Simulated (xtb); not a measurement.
# GFN1-xTB run of doublet CH6GeOS+

We compute a structure relaxation of doublet CH6GeOS+. 

Program for the calculation: xtb 6.7.1.

3 further runs of the same task are left out: 1 that didn't finish, 2 set aside as unsound or not needed.

## (1) The system as given

CH6GeOS+: 10 atoms, total charge +1, spin state doublet. As SMILES of the parent species, `SC[O][GeH3]`. Geometry: optimised at GFN2-xTB. This is one conformer, not always the lowest. The run starts from this shape.

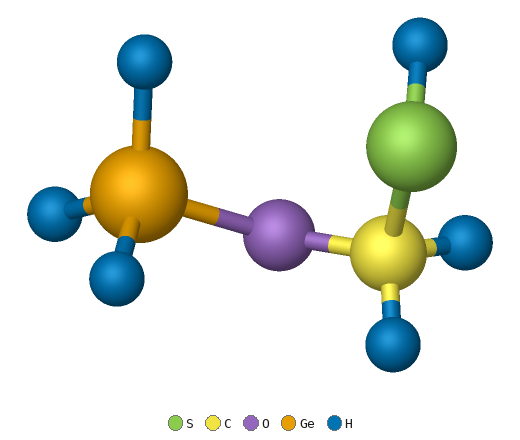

Viewed from a chosen angle; sulfur green, carbon yellow, oxygen purple, germanium amber, hydrogen blue.

## (2) A structure relaxation at GFN1-xTB

input.inp reads:

```
$opt
   exact rf
$end
```

geo.gen reads:

```
10 C
 S C O Ge H
   1  1      0.79617000      1.43156000     -1.03186000
   2  2      1.28841000     -0.13533000     -0.23352000
   3  3      0.22037000     -0.92162000      0.13003000
   4  4     -1.30369000     -0.28121000      0.77585000
   5  5      0.26239000      0.87835000     -2.11883000
   6  5      1.88209000      0.18194000      0.63028000
   7  5      1.92225000     -0.69012000     -0.93025000
   8  5     -1.89707000     -1.56755000      1.22678000
   9  5     -1.00432000      0.68457000      1.88228000
  10  5     -2.08329000      0.36819000     -0.32796000
```

Started as:

```console
$ xtb geo.gen --pop --gfn 1 -c 1 -u 1 -o normal -I input.inp > out.txt
```

Output:

```text
* xtb version 6.7.1
   ID    Z sym.   atoms
    1   16 S      1
    2    6 C      2
    3    8 O      3
    4   32 Ge     4
    5    1 H      5-10

           -------------------------------------------------
          |                Calculation Setup                |
           -------------------------------------------------

          program call               : xtb geo.gen --pop --gfn 1 -c 1 -u 1 -o normal -I input.inp
          coordinate file            : geo.gen
          omp threads                :                     1

           -------------------------------------------------
          |                 G F N 1 - x T B                 |
           -------------------------------------------------

      * Hamiltonian:
        H0-scaling (s, p, d)           1.850000    2.250000    2.000000
        zeta-weighting                 0.000000
      * Dispersion:
        s8                             2.400000
        a1                             0.630000
        a2                             5.000000
        s9                             0.000000
      * Repulsion:
        kExp                           1.500000
        rExp                           1.000000
      * Coulomb:
        alpha                          2.000000
        third order                    atomic
        anisotropic                    false
      * Halogen bond correction:
        rad-scale                      1.300000
        damping                        0.440000

          ...................................................
          :                      SETUP                      :
          :.................................................:
          :  # basis functions                  40          :
          :  # atomic orbitals                  38          :
          :  # shells                           22          :
          :  # electrons                        25          :
          :  # halogen bonds                     0          :
          :  max. iterations                   250          :
          :  Hamiltonian                  GFN1-xTB          :
          :  restarted?                      false          :
          :  GBSA solvation                  false          :
          :  PC potential                    false          :
          :  electronic temp.          300.0000000     K    :
          :  accuracy                    1.0000000          :
          :  -> integral cutoff          0.2500000E+02      :
          :  -> integral neglect         0.1000000E-07      :
          :  -> SCF convergence          0.1000000E-05 Eh   :
          :  -> wf. convergence          0.2000000E-04 e    :
          :  Broyden damping             0.4000000          :
          :  net charge                          1          :
          :  unpaired electrons                  1          :
          ...................................................

 iter      E             dE          RMSdq      gap      omega  full diag
   1    -14.8357215 -0.148357E+02  0.551E+00    5.87       0.0  T
   2    -14.8562433 -0.205218E-01  0.385E+00    4.77       1.0  T
   3    -14.8199644  0.362789E-01  0.345E+00    4.80       1.0  T
[... 16 lines of this table left out ...]
  20    -14.9572775 -0.190076E-09  0.312E-05    5.79    1013.6  T

   *** convergence criteria satisfied after 20 iterations ***

         #    Occupation            Energy/Eh            Energy/eV
      -------------------------------------------------------------
         1        2.0000           -1.1237744             -30.5795
       ...           ...                  ...                  ...
         7        2.0000           -0.7755013             -21.1025
         8        2.0000           -0.7466245             -20.3167
         9        2.0000           -0.6893305             -18.7576
[... 8 lines of this table left out ...]
        18                         -0.3973508             -10.8125
       ...                                ...                  ...
        38                          0.3568981               9.7117
      -------------------------------------------------------------
                  HL-Gap            0.2129017 Eh            5.7934 eV
             Fermi-level           -0.6048213 Eh          -16.4580 eV

 SCC (total)                   0 d,  0 h,  0 min,  0.010 sec
 SCC setup                      ...        0 min,  0.000 sec (  0.692%)
 Dispersion                     ...        0 min,  0.000 sec (  0.280%)
 classical contributions        ...        0 min,  0.000 sec (  0.074%)
 integral evaluation            ...        0 min,  0.002 sec ( 17.835%)
 iterations                     ...        0 min,  0.005 sec ( 49.141%)
 molecular gradient             ...        0 min,  0.003 sec ( 30.554%)
 printout                       ...        0 min,  0.000 sec (  1.304%)

[... 3 lines left out ...]
         :: total energy             -14.872414819472 Eh    ::
[... 31 lines left out ...]
          :   energy convergence         0.5000000E-05 Eh   :
          :   grad. convergence          0.1000000E-02 Eh/α :
[... 27 lines left out ...]
 * total energy  :   -14.8724148 Eh     change       -0.1206502E-10 Eh
[... 16 lines left out ...]
 * total energy  :   -14.8746808 Eh     change       -0.2265994E-02 Eh
[... 16 lines left out ...]
 * total energy  :   -14.8775008 Eh     change       -0.2819952E-02 Eh
[... 16 lines left out ...]
 * total energy  :   -14.8791400 Eh     change       -0.1639248E-02 Eh
[... 16 lines left out ...]
 * total energy  :   -14.8807205 Eh     change       -0.1580474E-02 Eh
[... 16 lines left out ...]
 * total energy  :   -14.8817036 Eh     change       -0.9830854E-03 Eh
[... 16 lines left out ...]
 * total energy  :   -14.8823571 Eh     change       -0.6534791E-03 Eh
[... 16 lines left out ...]
 * total energy  :   -14.8828585 Eh     change       -0.5014759E-03 Eh
[... 16 lines left out ...]
 * total energy  :   -14.8833850 Eh     change       -0.5265090E-03 Eh
[... 16 lines left out ...]
 * total energy  :   -14.8837489 Eh     change       -0.3639120E-03 Eh
[... 16 lines left out ...]
 * total energy  :   -14.8840145 Eh     change       -0.2655441E-03 Eh
[... 16 lines left out ...]
 * total energy  :   -14.8841121 Eh     change       -0.9757723E-04 Eh
[... 16 lines left out ...]
 * total energy  :   -14.8842533 Eh     change       -0.1412683E-03 Eh
[... 16 lines left out ...]
 * total energy  :   -14.8843235 Eh     change       -0.7012888E-04 Eh
[... 16 lines left out ...]
 * total energy  :   -14.8843981 Eh     change       -0.7463768E-04 Eh
[... 16 lines left out ...]
 * total energy  :   -14.8844465 Eh     change       -0.4839411E-04 Eh
[... 16 lines left out ...]
 * total energy  :   -14.8844711 Eh     change       -0.2457625E-04 Eh
[... 16 lines left out ...]
 * total energy  :   -14.8844962 Eh     change       -0.2516755E-04 Eh
[... 16 lines left out ...]
 * total energy  :   -14.8845096 Eh     change       -0.1337903E-04 Eh
[... 16 lines left out ...]
 * total energy  :   -14.8845193 Eh     change       -0.9692851E-05 Eh
[... 29 lines left out ...]
 * total energy  :   -14.8845254 Eh     change       -0.6056367E-05 Eh
[... 16 lines left out ...]
 * total energy  :   -14.8845408 Eh     change       -0.1543390E-04 Eh
[... 16 lines left out ...]
 * total energy  :   -14.8845538 Eh     change       -0.1295487E-04 Eh
[... 16 lines left out ...]
 * total energy  :   -14.8845602 Eh     change       -0.6476736E-05 Eh
[... 16 lines left out ...]
 * total energy  :   -14.8845632 Eh     change       -0.3005999E-05 Eh
[... 4 lines left out ...]
   *** GEOMETRY OPTIMIZATION CONVERGED AFTER 25 ITERATIONS ***
[... 2 lines left out ...]
 total energy gain   :        -0.0121484 Eh       -7.6233 kcal/mol
[... 15 lines left out ...]
 final structure:
[... 34 lines left out ...]
          |                Final Singlepoint                |
[... 19 lines left out ...]
          :  -> SCF convergence          0.1000000E-05 Eh   :
          :  -> wf. convergence          0.2000000E-04 e    :
[... 10 lines left out ...]
   *** convergence criteria satisfied after 3 iterations ***

         #    Occupation            Energy/Eh            Energy/eV
      -------------------------------------------------------------
         1        2.0000           -1.1248354             -30.6083
       ...           ...                  ...                  ...
         7        2.0000           -0.7791607             -21.2020
         8        2.0000           -0.7435399             -20.2328
         9        2.0000           -0.6924334             -18.8421
[... 8 lines of this table left out ...]
        18                         -0.3972154             -10.8088
       ...                                ...                  ...
        38                          0.4081018              11.1050
      -------------------------------------------------------------
                  HL-Gap            0.1946694 Eh            5.2972 eV
             Fermi-level           -0.5953474 Eh          -16.2002 eV

 SCC (total)                   0 d,  0 h,  0 min,  0.006 sec
 SCC setup                      ...        0 min,  0.000 sec (  0.812%)
 Dispersion                     ...        0 min,  0.000 sec (  0.318%)
 classical contributions        ...        0 min,  0.000 sec (  0.119%)
 integral evaluation            ...        0 min,  0.002 sec ( 30.060%)
 iterations                     ...        0 min,  0.001 sec ( 13.020%)
 molecular gradient             ...        0 min,  0.003 sec ( 53.022%)
 printout                       ...        0 min,  0.000 sec (  2.450%)

         :::::::::::::::::::::::::::::::::::::::::::::::::::::
         ::                     SUMMARY                     ::
         :::::::::::::::::::::::::::::::::::::::::::::::::::::
         :: total energy             -14.884563243134 Eh    ::
         :: gradient norm              0.000354907386 Eh/a0 ::
         :: HOMO-LUMO gap              5.297223377680 eV    ::
         ::.................................................::
         :: SCC energy               -14.969706227642 Eh    ::
         :: -> electrostatic           0.161517855626 Eh    ::
         :: repulsion energy           0.088512964053 Eh    ::
         :: dispersion energy         -0.003369979546 Eh    ::
         :: halogen bond corr.         0.000000000000 Eh    ::
         :: add. restraining           0.000000000000 Eh    ::
         :: total charge               1.000000000000 e     ::
         :::::::::::::::::::::::::::::::::::::::::::::::::::::

           -------------------------------------------------
          |                Property Printout                |
           -------------------------------------------------

    * Orbital Energies and Occupations

         #    Occupation            Energy/Eh            Energy/eV
      -------------------------------------------------------------
         1        2.0000           -1.1248354             -30.6083
         2        2.0000           -0.9950708             -27.0773
         3        2.0000           -0.8957566             -24.3748
[... 20 lines of this table left out ...]
        24                         -0.2915942              -7.9347
       ...                                ...                  ...
        38                          0.4081018              11.1050
      -------------------------------------------------------------
                  HL-Gap            0.1946694 Eh            5.2972 eV
             Fermi-level           -0.5953474 Eh          -16.2002 eV

  Mulliken/CM5 charges         n(s)   n(p)   n(d)
     1      0.03379 -0.05494   1.935  4.033 -0.002
     2      0.29909  0.24424   1.006  2.695  0.000
     3     -0.44370 -0.53113   1.697  4.747  0.000
[... 6 lines of this table left out ...]
    10      0.05018  0.11695   0.950  0.000  0.000

Wiberg/Mayer (AO) data.
largest (>0.10) Wiberg bond orders for each atom

 ---------------------------------------------------------------------------
     #   Z sym  total        # sym  WBO       # sym  WBO       # sym  WBO
 ---------------------------------------------------------------------------
     1  16      2.458 --     2      1.028     5      0.932     3      0.161
                             4      0.125
     2   6      3.905 --     3      1.082     1      1.028     6      0.877
                             7      0.860
     3   8      2.244 --     2      1.082     4      0.880     1      0.161
     4  32      3.583 --     3      0.880     8      0.865     9      0.832
                            10      0.805     1      0.125
[... 5 lines of this table left out ...]
    10   1      0.991 --     4      0.805
 ---------------------------------------------------------------------------

Topologies differ in total number of bonds
Writing topology from bond orders to xtbtopo.mol

 dipole moment from electron density (au)
     X       Y       Z
   0.1077   0.5184  -0.2664  total (Debye):    1.506

           -------------------------------------------------
          |                Geometry Summary                 |
           -------------------------------------------------

      molecular mass/u    :      138.7501229
   center of mass at/Å    :       -0.3387323       0.0648587       0.1399595
  moments of inertia/u·Å² :        0.5787184E+02   0.3196602E+03   0.3658969E+03
rotational constants/cm⁻¹ :        0.2912925E+00   0.5273610E-01   0.4607209E-01

 * 8 selected distances

     #   Z          #   Z                                           value/Å
     1  16          2   6                                         1.7912487 (max)
     2   6          3   8                                         1.3418703
     1  16          5   1                                         1.3259251
     2   6          6   1                                         1.1058467 (min)
     2   6          7   1                                         1.1086982
     4  32          8   1                                         1.4821754
     4  32          9   1                                         1.4980463
     4  32         10   1                                         1.5022339

 * 5 distinct bonds (by element types)

   Z      Z             #   av. dist./Å        max./Å        min./Å
   1 H    6 C           2     1.1072724     1.1086982     1.1058467
   6 C    8 O           1     1.3418703     1.3418703     1.3418703
   1 H   16 S           1     1.3259251     1.3259251     1.3259251
   6 C   16 S           1     1.7912487     1.7912487     1.7912487
   1 H   32 Ge          3     1.4941519     1.5022339     1.4821754

optimized geometry written to: xtbopt.gen

           -------------------------------------------------
          | TOTAL ENERGY              -14.884563243134 Eh   |
          | GRADIENT NORM               0.000354907386 Eh/α |
          | HOMO-LUMO GAP               5.297223377680 eV   |
           -------------------------------------------------

------------------------------------------------------------------------
------------------------------------------------------------------------
 total:
 * wall-time:     0 d,  0 h,  0 min,  0.205 sec
 *  cpu-time:     0 d,  0 h,  0 min,  0.205 sec
 * ratio c/w:     1.000 speedup
 SCF:
 * wall-time:     0 d,  0 h,  0 min,  0.010 sec
 *  cpu-time:     0 d,  0 h,  0 min,  0.010 sec
 * ratio c/w:     1.000 speedup
 ANC optimizer:
 * wall-time:     0 d,  0 h,  0 min,  0.189 sec
 *  cpu-time:     0 d,  0 h,  0 min,  0.189 sec
 * ratio c/w:     1.000 speedup
```

Standard error:

```text
normal termination of xtb
```

Wall time 0.22 s (1 thread of Arm Neoverse V1, shared host).

Steps, from the record of the run:

```
step  energy from the first frame kept (eV)
   0                                 0.0000
   1                                -0.0617
   2                                -0.1384
   3                                -0.1830
   4                                -0.2260
   5                                -0.2528
   6                                -0.2705
   7                                -0.2842
   8                                -0.2985
   9                                -0.3084
  10                                -0.3156
  11                                -0.3183
  12                                -0.3221
  13                                -0.3241
  14                                -0.3261
  15                                -0.3274
  16                                -0.3281
  17                                -0.3288
  18                                -0.3291
  19                                -0.3294
  20                                -0.3295
  21                                -0.3300
  22                                -0.3303
  23                                -0.3305
  24                                -0.3306
```

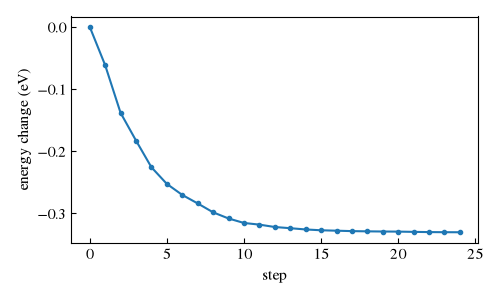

Energy along the run.

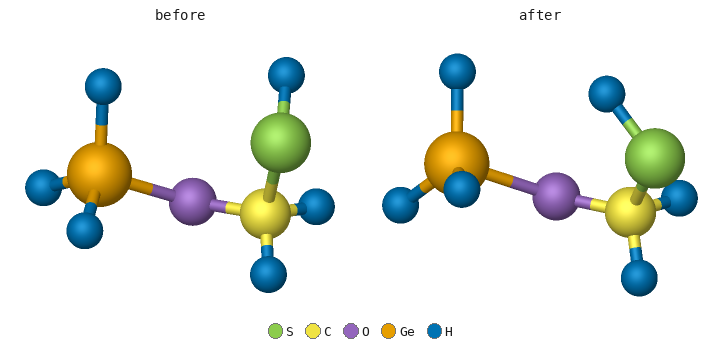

Before and after, at one scale.

After the run. Bond lengths: S1–C2 1.791 Å, C2–O3 1.342 Å, O3–Ge4 1.846 Å, S1–H5 1.326 Å, C2–H6 1.106 Å, C2–H7 1.109 Å, Ge4–H8 1.482 Å, Ge4–H9 1.498 Å, Ge4–H10 1.502 Å. Some angles: S1–C2–O3 115.6°, C2–O3–Ge4 134.6°, S1–C2–H6 105.6°, S1–C2–H7 107.2°, O3–C2–H6 112.7°, O3–C2–H7 110.6°, C2–S1–H5 97.4°, O3–Ge4–H8 99.8°, O3–Ge4–H9 103.5°, O3–Ge4–H10 104.8°.

## (3) Results

Level: GFN1-xTB.

```
                   quantity         value
    total energy at the end  -14.88456 Eh
HOMO energy (partly filled)     -17.40 eV
                LUMO energy     -12.10 eV
          dispersion energy  -8.85 kJ/mol
```

**Reading.** At the final geometry: Bond lengths: S1–C2 1.791 Å, C2–O3 1.342 Å, O3–Ge4 1.846 Å, S1–H5 1.326 Å, C2–H6 1.106 Å, C2–H7 1.109 Å, Ge4–H8 1.482 Å, Ge4–H9 1.498 Å, Ge4–H10 1.502 Å. Some angles: S1–C2–O3 115.6°, C2–O3–Ge4 134.6°, S1–C2–H6 105.6°, S1–C2–H7 107.2°, O3–C2–H6 112.7°, O3–C2–H7 110.6°, C2–S1–H5 97.4°, O3–Ge4–H8 99.8°, O3–Ge4–H9 103.5°, O3–Ge4–H10 104.8°. The optimisation took 25 steps and changed the energy by -0.331 eV.
